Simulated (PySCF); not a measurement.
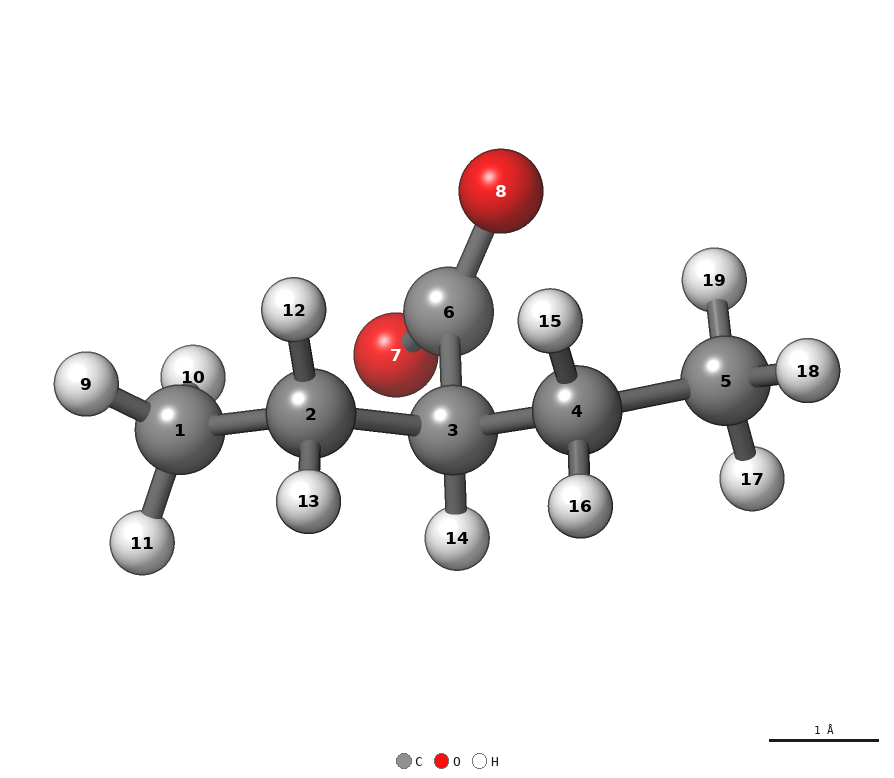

Numbered structure. State: charge −1, singlet. Geometry: a frame of a GFN2-xTB molecular-dynamics simulation, not a minimum.

Give the bond lengths. Leave out bonds to hydrogen.

| bond | length (Å) | order |
| --- | --- | --- |
| C1–C2 | 1.508 | single |
| C2–C3 | 1.549 | single |
| C3–C4 | 1.491 | single |
| C3–C6 | 1.619 | single |
| C4–C5 | 1.513 | single |
| C6–O7 | 1.265 | delocalised |
| C6–O8 | 1.255 | delocalised |

Time and hardware: the PBE0/pcSseg-1 NMR shielding run behind this (19 atoms in its input) took 84 s (wall time) on one thread (processor not recorded).
